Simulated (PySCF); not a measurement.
## NMR shielding calculation of C$_{2}$H$_{9}$AsSi$_{2}$

The run: NMR shielding calculation of C$_{2}$H$_{9}$AsSi$_{2}$. Method and program: GIAO PBE0/pcSseg-1 NMR shielding, non-relativistic, gas phase (PySCF 2.14.0).

The geometry comes from this level: GFN2-xTB, MD frame at 800 fs, 200 K. It belongs to a series of runs on one base structure; here: MD frame at 800 fs, 200 K. Figures and captions count atoms from 1; the log counts them from 0 in places.

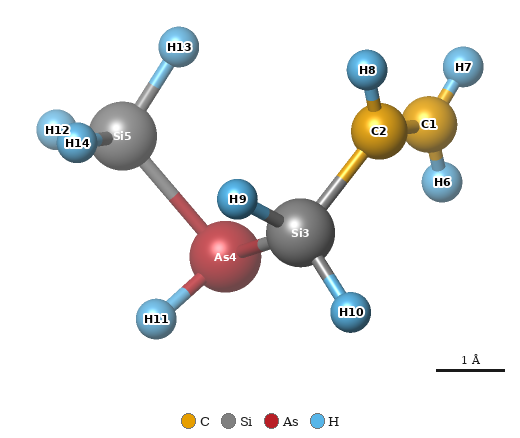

**Figure 1.** The input geometry (ball-and-stick view, seen at a tilt; atoms are numbered from 1 in the order of the input).

**Input**
```
{"job": {"kind": "nmr", "xc": "PBE0", "basis": "pcSseg-1", "pop": false}, "charge": 0, "multiplicity": 1}
C     -2.097800     0.290200     0.663600
C     -1.280500     0.678800    -0.308500
Si    -0.004900    -0.536100    -1.058300
As     0.970300    -1.665700     0.739300
Si     2.386000     0.126600     1.330700
H     -2.282500    -0.762400     0.893800
H     -2.679300     0.921700     1.238700
H     -1.117100     1.742900    -0.437900
H      0.965300     0.356500    -1.672900
H     -0.623700    -1.412600    -2.077200
H      2.091800    -2.222000    -0.087800
H      3.264200    -0.207600     2.437800
H      1.481600     1.346500     1.684200
H      3.156500     0.589000     0.194400
```

The first line tells a small driver script what to run in PySCF; the rest is the geometry in Å.

Command:
```bash
OMP_NUM_THREADS=1 python <driver script> task.json out
```

**Output**
```
coarse grid: 52768 points
cycle   1  E = -2895.5386324665  dE = -7.003e-01  |g| = 7.153e-01  |ddm| = 3.440e+00
cycle   2  E = -2895.5394680408  dE = -8.356e-04  |g| = 5.262e-01  |ddm| = 5.982e-01
cycle   3  E = -2895.5726339453  dE = -3.317e-02  |g| = 1.021e-01  |ddm| = 4.369e-01
cycle   4  E = -2895.5748751915  dE = -2.241e-03  |g| = 2.899e-02  |ddm| = 1.308e-01
cycle   5  E = -2895.5750824640  dE = -2.073e-04  |g| = 1.078e-02  |ddm| = 3.504e-02
cycle   6  E = -2895.5751140579  dE = -3.159e-05  |g| = 1.372e-03  |ddm| = 9.863e-03
cycle   7  E = -2895.5751145498  dE = -4.919e-07  |g| = 3.747e-04  |ddm| = 2.159e-03
final grid: 107696 points
cycle   8  E = -2895.5750942636  dE = -4.921e-08  |g| = 3.714e-04  |ddm| = 1.887e-03
cycle   9  E = -2895.5750942575  dE =  6.004e-09  |g| = 3.973e-04  |ddm| = 1.193e-03
cycle  10  E = -2895.5750943162  dE = -5.861e-08  |g| = 4.138e-05  |ddm| = 6.058e-04
cycle  11  E = -2895.5750943164  dE = -2.751e-10  |g| = 8.129e-06  |ddm| = 3.965e-05
```

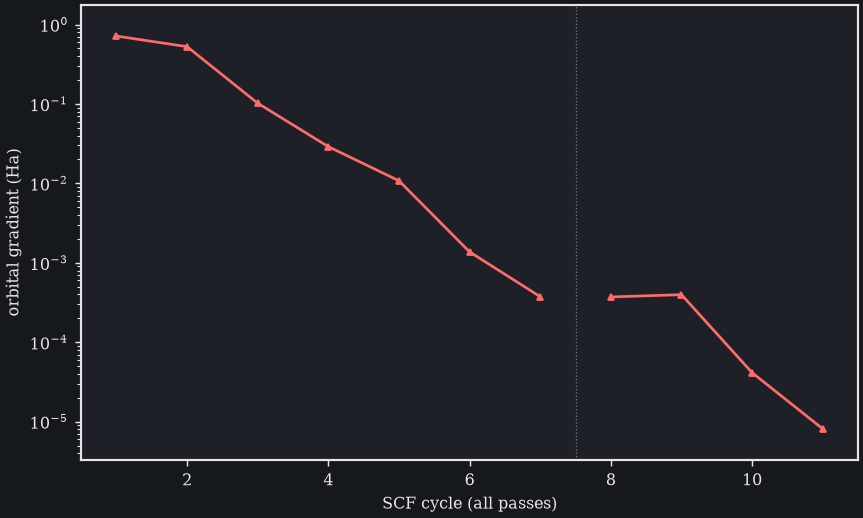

**Figure 2.** Convergence of the self-consistent field: orbital gradient against the SCF cycle. The dotted line marks the change from a coarse to the final integration grid. The first 7 cycles use a coarse grid, the final grid takes over at cycle 8, and the field converges after 11 cycles in all.

```
converged SCF energy = -2895.5750943164

GIAO shielding tensors (ppm)
atom      isotropic    diamagn.    paramagn.     s11        s22        s33       span
  0 C       38.087     253.980    -215.893    -91.637     36.949    168.950    260.587
  1 C       45.435     262.328    -216.893    -78.627     36.422    178.508    257.135
  2 Si     398.175     880.888    -482.713    361.756    402.193    430.576     68.820
  3 As    2053.119    2880.244    -827.125   1876.299   2019.988   2263.071    386.773
  4 Si     422.959     879.916    -456.956    379.975    420.996    467.906     87.931
  5 H       25.270      31.641      -6.371     20.487     24.757     30.567     10.080
  6 H       25.719      31.183      -5.465     21.939     26.056     29.161      7.222
  7 H       24.820      32.383      -7.563     22.375     24.821     27.266      4.891
  8 H       27.197      30.803      -3.606     23.393     25.369     32.829      9.436
  9 H       26.655      28.767      -2.111     22.906     24.149     32.910     10.004
 10 H       30.452      30.280       0.172     22.712     24.101     44.543     21.831
 11 H       27.672      28.917      -1.245     23.303     25.018     34.695     11.392
 12 H       26.665      28.536      -1.870     22.589     25.725     31.681      9.091
 13 H       27.696      29.762      -2.066     23.590     25.593     33.905     10.315
```

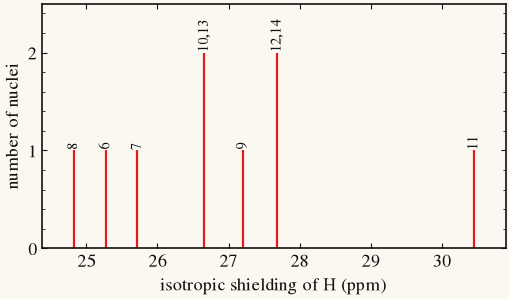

**Figure 3.** Isotropic shieldings of the hydrogen nuclei in this fixed geometry, labelled by atom number; shielding grows to the right, so chemical shift grows to the left. The least shielded is H8 (24.8 ppm), the most shielded H11 (30.5 ppm).

**Results in brief**

| quantity | value |
| --- | --- |
| outcome | converged |
| total energy | −2895.575094 hartree |
| HOMO | −7.35 eV |
| LUMO | −0.70 eV |
| dipole moment | 0.20 D |
| isotropic shielding, C | 38.1 to 45.4 ppm |
| isotropic shielding, Si | 398.2 to 423.0 ppm |
| isotropic shielding, As | 2053.1 ppm |
| isotropic shielding, H | 24.8 to 30.5 ppm |
| hardware | 1 CPU thread, shared host |
| wall time | 54 s |
| peak memory | 0.87 GiB |

Spin–orbit coupling is left out, which matters for the heavy atoms.

Hardware used: one thread of Intel Xeon at 2.5 GHz. The machine was shared with other jobs.
